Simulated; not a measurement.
# Molecular dynamics of TaHCl₄F₂ (part 1 of 3)

The run: molecular dynamics of TaHCl₄F₂. Method and program: RKS LDA/def2-SVP.

It belongs to a series of runs on one base structure; here: dynamics from the highest image of the converged band. Figures and captions count atoms from 1; the log counts them from 0 in places.

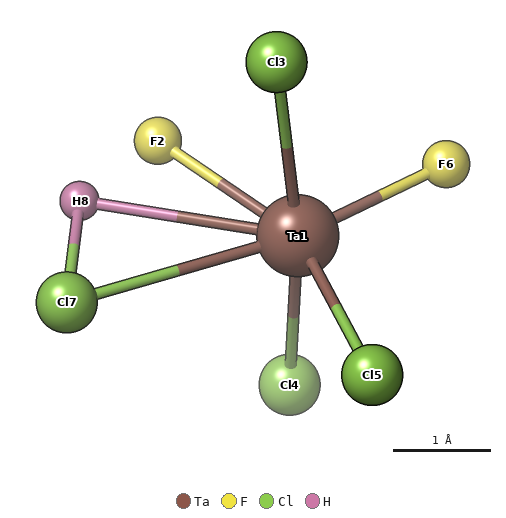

Fig. 1: The input geometry (ball-and-stick view, seen at a tilt; atoms are numbered from 1 in the order of the input). Sticks mark near contacts. Bond lengths as drawn: Cl–H 1.53 Å, Cl–Ta 2.26 to 2.57 Å, F–Ta 1.85 to 2.07 Å and H–Ta 2.34 Å.

Input file
```yaml
crystal:
  periodic: [false, false, false]
  atoms:
    - { symbol: Ta, position_ang: [-0.066934, 0.240803, 0.155392] }
    - { symbol: F, position_ang: [1.929553, -0.240475, 0.416718] }
    - { symbol: Cl, position_ang: [-0.235082, -0.266977, 2.403468] }
    - { symbol: Cl, position_ang: [0.557206, 0.589991, -2.041487] }
    - { symbol: Cl, position_ang: [-1.86206, 1.612005, 0.098536] }
    - { symbol: F, position_ang: [-0.761088, -1.416946, -0.286446] }
    - { symbol: Cl, position_ang: [1.380581, 2.260217, 0.803147] }
    - { symbol: H, position_ang: [2.109323, 0.918082, 0.67437] }
basis:
  gaussian: { orbitals: def2-SVP }
hamiltonian:
  xc: lda
md:
  timestep: 0.5
  n_steps: 200
  ensemble: nve
  temperature: 100.0
  initial_velocities: maxwell_boltzmann
  seed: 6389
```

Machine: 4 threads of Arm Neoverse V2, 24 GiB of memory available, shared host.

Run as:
```bash
dft run input.yaml --threads 4 --pin off --max-ram 5120MiB --backend cpu --events-out ev --progress --plain --runs-dir out
```

Output
```
Engine: dft, aarch64-unknown-linux-gnu
Functional definition: SPW92
  exchange = slater_x
  correlation = pw_c
1438 factors; their error is unknown
mean field evaluation 1: about -56878.8098 eV, gradient 4.5e1 eV
mean field evaluation 2: about -56806.7819 eV, gradient 2.2e2 eV
mean field evaluation 4: about -56881.7507 eV, gradient 1.9e1 eV
mean field evaluation 8: about -56882.3696 eV, gradient 2.3e-1 eV
mean field evaluation 16: about -56882.2849 eV, gradient 1.3e-3 eV
mean field -56882.28486005 eV, -2090.3854124095 hartree, gradient 3.9e-5 eV, S^2 0.000000; 0 other end points of the search recorded, 0 dependent functions left out
the calculation of the forces begins
reference -56882.28492221 eV, -2090.3854146938 hartree; 50, 50 occupied and 87, 87 virtual orbitals, 1438 factors
md step     0: t =     0.00 fs  T =   100.0 K  F+E_penalty+E_count = -56882.28486005 eV  E_kin = 0.077556 eV  conserved = -56882.20730405 eV  (31 SCF iters)
these checks for a lower state are left out or cut short: starts, cluster_reference, orbital_swaps, neighbouring_geometries, increment
1438 factors; their error is unknown
mean field -56882.28471105 eV, -2090.3854069337 hartree, gradient 1.8e-5 eV, S^2 0.000000; 0 other end points of the search recorded, 0 dependent functions left out
the calculation of the forces begins
reference -56882.28477320 eV, -2090.3854092178 hartree; 50, 50 occupied and 87, 87 virtual orbitals, 1438 factors
md step     1: t =     0.50 fs  T =    99.8 K  F+E_penalty+E_count = -56882.28471105 eV  E_kin = 0.077407 eV  conserved = -56882.20730412 eV  (32 SCF iters)
[... from here on the SCF iterations and repeated set-up lines of each step are left out, up to the last step ...]
md step     2: t =     1.00 fs  T =    99.3 K  F+E_penalty+E_count = -56882.28428388 eV  E_kin = 0.076980 eV  conserved = -56882.20730386 eV  (32 SCF iters)
md step     3: t =     1.50 fs  T =    98.4 K  F+E_penalty+E_count = -56882.28358567 eV  E_kin = 0.076282 eV  conserved = -56882.20730346 eV  (32 SCF iters)
md step     4: t =     2.00 fs  T =    97.1 K  F+E_penalty+E_count = -56882.28262895 eV  E_kin = 0.075326 eV  conserved = -56882.20730252 eV  (32 SCF iters)
md step     5: t =     2.50 fs  T =    95.6 K  F+E_penalty+E_count = -56882.28143449 eV  E_kin = 0.074133 eV  conserved = -56882.20730104 eV  (32 SCF iters)
md step     6: t =     3.00 fs  T =    93.8 K  F+E_penalty+E_count = -56882.28003265 eV  E_kin = 0.072734 eV  conserved = -56882.20729883 eV  (33 SCF iters)
md step     7: t =     3.50 fs  T =    91.8 K  F+E_penalty+E_count = -56882.27846510 eV  E_kin = 0.071169 eV  conserved = -56882.20729588 eV  (33 SCF iters)
md step     8: t =     4.00 fs  T =    89.6 K  F+E_penalty+E_count = -56882.27678539 eV  E_kin = 0.069493 eV  conserved = -56882.20729230 eV  (33 SCF iters)
md step     9: t =     4.50 fs  T =    87.4 K  F+E_penalty+E_count = -56882.27505755 eV  E_kin = 0.067770 eV  conserved = -56882.20728802 eV  (33 SCF iters)
md step    10: t =     5.00 fs  T =    85.2 K  F+E_penalty+E_count = -56882.27335420 eV  E_kin = 0.066071 eV  conserved = -56882.20728346 eV  (33 SCF iters)
md step    11: t =     5.50 fs  T =    83.1 K  F+E_penalty+E_count = -56882.27175142 eV  E_kin = 0.064472 eV  conserved = -56882.20727898 eV  (33 SCF iters)
md step    12: t =     6.00 fs  T =    81.3 K  F+E_penalty+E_count = -56882.27032305 eV  E_kin = 0.063048 eV  conserved = -56882.20727536 eV  (33 SCF iters)
md step    13: t =     6.50 fs  T =    79.8 K  F+E_penalty+E_count = -56882.26913222 eV  E_kin = 0.061860 eV  conserved = -56882.20727244 eV  (33 SCF iters)
md step    14: t =     7.00 fs  T =    78.6 K  F+E_penalty+E_count = -56882.26822590 eV  E_kin = 0.060955 eV  conserved = -56882.20727096 eV  (33 SCF iters)
md step    15: t =     7.50 fs  T =    77.8 K  F+E_penalty+E_count = -56882.26762755 eV  E_kin = 0.060356 eV  conserved = -56882.20727117 eV  (33 SCF iters)
md step    16: t =     8.00 fs  T =    77.4 K  F+E_penalty+E_count = -56882.26733345 eV  E_kin = 0.060060 eV  conserved = -56882.20727297 eV  (33 SCF iters)
md step    17: t =     8.50 fs  T =    77.4 K  F+E_penalty+E_count = -56882.26731256 eV  E_kin = 0.060036 eV  conserved = -56882.20727650 eV  (33 SCF iters)
md step    18: t =     9.00 fs  T =    77.7 K  F+E_penalty+E_count = -56882.26750846 eV  E_kin = 0.060227 eV  conserved = -56882.20728122 eV  (32 SCF iters)
md step    19: t =     9.50 fs  T =    78.1 K  F+E_penalty+E_count = -56882.26784613 eV  E_kin = 0.060560 eV  conserved = -56882.20728657 eV  (33 SCF iters)
md step    20: t =    10.00 fs  T =    78.6 K  F+E_penalty+E_count = -56882.26824016 eV  E_kin = 0.060948 eV  conserved = -56882.20729177 eV  (33 SCF iters)
md step    21: t =    10.50 fs  T =    79.1 K  F+E_penalty+E_count = -56882.26860530 eV  E_kin = 0.061309 eV  conserved = -56882.20729658 eV  (34 SCF iters)
md step    22: t =    11.00 fs  T =    79.4 K  F+E_penalty+E_count = -56882.26886475 eV  E_kin = 0.061564 eV  conserved = -56882.20730031 eV  (33 SCF iters)
md step    23: t =    11.50 fs  T =    79.5 K  F+E_penalty+E_count = -56882.26895866 eV  E_kin = 0.061656 eV  conserved = -56882.20730227 eV  (33 SCF iters)
md step    24: t =    12.00 fs  T =    79.4 K  F+E_penalty+E_count = -56882.26885064 eV  E_kin = 0.061548 eV  conserved = -56882.20730298 eV  (33 SCF iters)
md step    25: t =    12.50 fs  T =    78.9 K  F+E_penalty+E_count = -56882.26852835 eV  E_kin = 0.061226 eV  conserved = -56882.20730215 eV  (33 SCF iters)
md step    26: t =    13.00 fs  T =    78.3 K  F+E_penalty+E_count = -56882.26800427 eV  E_kin = 0.060704 eV  conserved = -56882.20729997 eV  (33 SCF iters)
md step    27: t =    13.50 fs  T =    77.4 K  F+E_penalty+E_count = -56882.26731192 eV  E_kin = 0.060016 eV  conserved = -56882.20729638 eV  (33 SCF iters)
md step    28: t =    14.00 fs  T =    76.3 K  F+E_penalty+E_count = -56882.26650237 eV  E_kin = 0.059210 eV  conserved = -56882.20729258 eV  (34 SCF iters)
md step    29: t =    14.50 fs  T =    75.2 K  F+E_penalty+E_count = -56882.26563555 eV  E_kin = 0.058347 eV  conserved = -56882.20728856 eV  (33 SCF iters)
md step    30: t =    15.00 fs  T =    74.1 K  F+E_penalty+E_count = -56882.26477520 eV  E_kin = 0.057490 eV  conserved = -56882.20728472 eV  (33 SCF iters)
md step    31: t =    15.50 fs  T =    73.1 K  F+E_penalty+E_count = -56882.26398204 eV  E_kin = 0.056701 eV  conserved = -56882.20728146 eV  (33 SCF iters)
md step    32: t =    16.00 fs  T =    72.2 K  F+E_penalty+E_count = -56882.26330793 eV  E_kin = 0.056029 eV  conserved = -56882.20727900 eV  (33 SCF iters)
md step    33: t =    16.50 fs  T =    71.6 K  F+E_penalty+E_count = -56882.26279168 eV  E_kin = 0.055514 eV  conserved = -56882.20727761 eV  (33 SCF iters)
md step    34: t =    17.00 fs  T =    71.1 K  F+E_penalty+E_count = -56882.26245564 eV  E_kin = 0.055178 eV  conserved = -56882.20727734 eV  (33 SCF iters)
md step    35: t =    17.50 fs  T =    71.0 K  F+E_penalty+E_count = -56882.26230435 eV  E_kin = 0.055026 eV  conserved = -56882.20727820 eV  (33 SCF iters)
md step    36: t =    18.00 fs  T =    71.0 K  F+E_penalty+E_count = -56882.26232443 eV  E_kin = 0.055044 eV  conserved = -56882.20728008 eV  (33 SCF iters)
md step    37: t =    18.50 fs  T =    71.2 K  F+E_penalty+E_count = -56882.26248600 eV  E_kin = 0.055203 eV  conserved = -56882.20728289 eV  (33 SCF iters)
md step    38: t =    19.00 fs  T =    71.5 K  F+E_penalty+E_count = -56882.26274504 eV  E_kin = 0.055459 eV  conserved = -56882.20728630 eV  (32 SCF iters)
md step    39: t =    19.50 fs  T =    71.9 K  F+E_penalty+E_count = -56882.26304733 eV  E_kin = 0.055757 eV  conserved = -56882.20729008 eV  (33 SCF iters)
md step    40: t =    20.00 fs  T =    72.3 K  F+E_penalty+E_count = -56882.26333267 eV  E_kin = 0.056039 eV  conserved = -56882.20729391 eV  (33 SCF iters)
md step    41: t =    20.50 fs  T =    72.5 K  F+E_penalty+E_count = -56882.26353996 eV  E_kin = 0.056242 eV  conserved = -56882.20729752 eV  (32 SCF iters)
md step    42: t =    21.00 fs  T =    72.6 K  F+E_penalty+E_count = -56882.26361258 eV  E_kin = 0.056312 eV  conserved = -56882.20730077 eV  (33 SCF iters)
md step    43: t =    21.50 fs  T =    72.5 K  F+E_penalty+E_count = -56882.26350279 eV  E_kin = 0.056200 eV  conserved = -56882.20730294 eV  (32 SCF iters)
md step    44: t =    22.00 fs  T =    72.0 K  F+E_penalty+E_count = -56882.26317833 eV  E_kin = 0.055874 eV  conserved = -56882.20730428 eV  (32 SCF iters)
md step    45: t =    22.50 fs  T =    71.3 K  F+E_penalty+E_count = -56882.26262441 eV  E_kin = 0.055320 eV  conserved = -56882.20730394 eV  (33 SCF iters)
md step    46: t =    23.00 fs  T =    70.3 K  F+E_penalty+E_count = -56882.26184907 eV  E_kin = 0.054547 eV  conserved = -56882.20730214 eV  (33 SCF iters)
md step    47: t =    23.50 fs  T =    69.1 K  F+E_penalty+E_count = -56882.26088358 eV  E_kin = 0.053585 eV  conserved = -56882.20729889 eV  (33 SCF iters)
md step    48: t =    24.00 fs  T =    67.7 K  F+E_penalty+E_count = -56882.25978243 eV  E_kin = 0.052488 eV  conserved = -56882.20729433 eV  (33 SCF iters)
md step    49: t =    24.50 fs  T =    66.2 K  F+E_penalty+E_count = -56882.25862080 eV  E_kin = 0.051332 eV  conserved = -56882.20728877 eV  (33 SCF iters)
md step    50: t =    25.00 fs  T =    64.7 K  F+E_penalty+E_count = -56882.25748954 eV  E_kin = 0.050207 eV  conserved = -56882.20728267 eV  (33 SCF iters)
md step    51: t =    25.50 fs  T =    63.5 K  F+E_penalty+E_count = -56882.25648764 eV  E_kin = 0.049211 eV  conserved = -56882.20727657 eV  (33 SCF iters)
md step    52: t =    26.00 fs  T =    62.5 K  F+E_penalty+E_count = -56882.25571302 eV  E_kin = 0.048442 eV  conserved = -56882.20727120 eV  (33 SCF iters)
md step    53: t =    26.50 fs  T =    61.9 K  F+E_penalty+E_count = -56882.25525178 eV  E_kin = 0.047985 eV  conserved = -56882.20726713 eV  (33 SCF iters)
md step    54: t =    27.00 fs  T =    61.8 K  F+E_penalty+E_count = -56882.25516822 eV  E_kin = 0.047903 eV  conserved = -56882.20726485 eV  (33 SCF iters)
md step    55: t =    27.50 fs  T =    62.2 K  F+E_penalty+E_count = -56882.25549647 eV  E_kin = 0.048232 eV  conserved = -56882.20726495 eV  (33 SCF iters)
md step    56: t =    28.00 fs  T =    63.1 K  F+E_penalty+E_count = -56882.25623489 eV  E_kin = 0.048967 eV  conserved = -56882.20726781 eV  (33 SCF iters)
md step    57: t =    28.50 fs  T =    64.6 K  F+E_penalty+E_count = -56882.25734389 eV  E_kin = 0.050071 eV  conserved = -56882.20727258 eV  (33 SCF iters)
md step    58: t =    29.00 fs  T =    66.4 K  F+E_penalty+E_count = -56882.25875098 eV  E_kin = 0.051472 eV  conserved = -56882.20727873 eV  (32 SCF iters)
md step    59: t =    29.50 fs  T =    68.4 K  F+E_penalty+E_count = -56882.26035829 eV  E_kin = 0.053072 eV  conserved = -56882.20728579 eV  (33 SCF iters)
md step    60: t =    30.00 fs  T =    70.6 K  F+E_penalty+E_count = -56882.26205344 eV  E_kin = 0.054761 eV  conserved = -56882.20729292 eV  (33 SCF iters)
md step    61: t =    30.50 fs  T =    72.8 K  F+E_penalty+E_count = -56882.26372277 eV  E_kin = 0.056423 eV  conserved = -56882.20729931 eV  (33 SCF iters)
md step    62: t =    31.00 fs  T =    74.7 K  F+E_penalty+E_count = -56882.26526445 eV  E_kin = 0.057960 eV  conserved = -56882.20730423 eV  (33 SCF iters)
md step    63: t =    31.50 fs  T =    76.5 K  F+E_penalty+E_count = -56882.26659973 eV  E_kin = 0.059293 eV  conserved = -56882.20730718 eV  (33 SCF iters)
md step    64: t =    32.00 fs  T =    77.8 K  F+E_penalty+E_count = -56882.26768117 eV  E_kin = 0.060373 eV  conserved = -56882.20730788 eV  (33 SCF iters)
md step    65: t =    32.50 fs  T =    78.9 K  F+E_penalty+E_count = -56882.26849681 eV  E_kin = 0.061190 eV  conserved = -56882.20730638 eV  (32 SCF iters)
md step    66: t =    33.00 fs  T =    79.6 K  F+E_penalty+E_count = -56882.26907010 eV  E_kin = 0.061767 eV  conserved = -56882.20730287 eV  (32 SCF iters)
md step    67: t =    33.50 fs  T =    80.1 K  F+E_penalty+E_count = -56882.26945599 eV  E_kin = 0.062158 eV  conserved = -56882.20729787 eV  (32 SCF iters)
md step    68: t =    34.00 fs  T =    80.5 K  F+E_penalty+E_count = -56882.26973322 eV  E_kin = 0.062441 eV  conserved = -56882.20729196 eV  (32 SCF iters)
md step    69: t =    34.50 fs  T =    80.9 K  F+E_penalty+E_count = -56882.26999437 eV  E_kin = 0.062708 eV  conserved = -56882.20728591 eV  (32 SCF iters)
md step    70: t =    35.00 fs  T =    81.3 K  F+E_penalty+E_count = -56882.27033393 eV  E_kin = 0.063053 eV  conserved = -56882.20728052 eV  (33 SCF iters)
md step    71: t =    35.50 fs  T =    82.0 K  F+E_penalty+E_count = -56882.27083599 eV  E_kin = 0.063559 eV  conserved = -56882.20727651 eV  (32 SCF iters)
md step    72: t =    36.00 fs  T =    82.9 K  F+E_penalty+E_count = -56882.27156237 eV  E_kin = 0.064288 eV  conserved = -56882.20727456 eV  (33 SCF iters)
md step    73: t =    36.50 fs  T =    84.2 K  F+E_penalty+E_count = -56882.27254233 eV  E_kin = 0.065267 eV  conserved = -56882.20727504 eV  (32 SCF iters)
md step    74: t =    37.00 fs  T =    85.7 K  F+E_penalty+E_count = -56882.27376564 eV  E_kin = 0.066487 eV  conserved = -56882.20727838 eV  (32 SCF iters)
md step    75: t =    37.50 fs  T =    87.5 K  F+E_penalty+E_count = -56882.27517886 eV  E_kin = 0.067894 eV  conserved = -56882.20728441 eV  (32 SCF iters)
md step    76: t =    38.00 fs  T =    89.5 K  F+E_penalty+E_count = -56882.27668772 eV  E_kin = 0.069395 eV  conserved = -56882.20729262 eV  (33 SCF iters)
md step    77: t =    38.50 fs  T =    91.4 K  F+E_penalty+E_count = -56882.27816555 eV  E_kin = 0.070863 eV  conserved = -56882.20730209 eV  (33 SCF iters)
md step    78: t =    39.00 fs  T =    93.0 K  F+E_penalty+E_count = -56882.27946830 eV  E_kin = 0.072157 eV  conserved = -56882.20731148 eV  (32 SCF iters)
md step    79: t =    39.50 fs  T =    94.3 K  F+E_penalty+E_count = -56882.28045559 eV  E_kin = 0.073137 eV  conserved = -56882.20731883 eV  (32 SCF iters)
md step    80: t =    40.00 fs  T =    95.0 K  F+E_penalty+E_count = -56882.28101729 eV  E_kin = 0.073694 eV  conserved = -56882.20732313 eV  (33 SCF iters)
md step    81: t =    40.50 fs  T =    95.1 K  F+E_penalty+E_count = -56882.28109712 eV  E_kin = 0.073775 eV  conserved = -56882.20732242 eV  (32 SCF iters)
md step    82: t =    41.00 fs  T =    94.6 K  F+E_penalty+E_count = -56882.28071529 eV  E_kin = 0.073399 eV  conserved = -56882.20731653 eV  (33 SCF iters)
md step    83: t =    41.50 fs  T =    93.7 K  F+E_penalty+E_count = -56882.27997581 eV  E_kin = 0.072670 eV  conserved = -56882.20730578 eV  (32 SCF iters)
md step    84: t =    42.00 fs  T =    92.5 K  F+E_penalty+E_count = -56882.27905870 eV  E_kin = 0.071767 eV  conserved = -56882.20729163 eV  (33 SCF iters)
md step    85: t =    42.50 fs  T =    91.4 K  F+E_penalty+E_count = -56882.27819297 eV  E_kin = 0.070916 eV  conserved = -56882.20727716 eV  (32 SCF iters)
md step    86: t =    43.00 fs  T =    90.7 K  F+E_penalty+E_count = -56882.27761152 eV  E_kin = 0.070346 eV  conserved = -56882.20726534 eV  (32 SCF iters)
md step    87: t =    43.50 fs  T =    90.6 K  F+E_penalty+E_count = -56882.27750086 eV  E_kin = 0.070242 eV  conserved = -56882.20725932 eV  (33 SCF iters)
md step    88: t =    44.00 fs  T =    91.2 K  F+E_penalty+E_count = -56882.27795485 eV  E_kin = 0.070694 eV  conserved = -56882.20726054 eV  (32 SCF iters)
```

Time and hardware: the LDA/def2-SVP dynamics run behind this (8 atoms in its input) took 4.9 min of wall time on 4 threads of Arm Neoverse V2. The machine was shared, so the time is rough. The program was a development build.
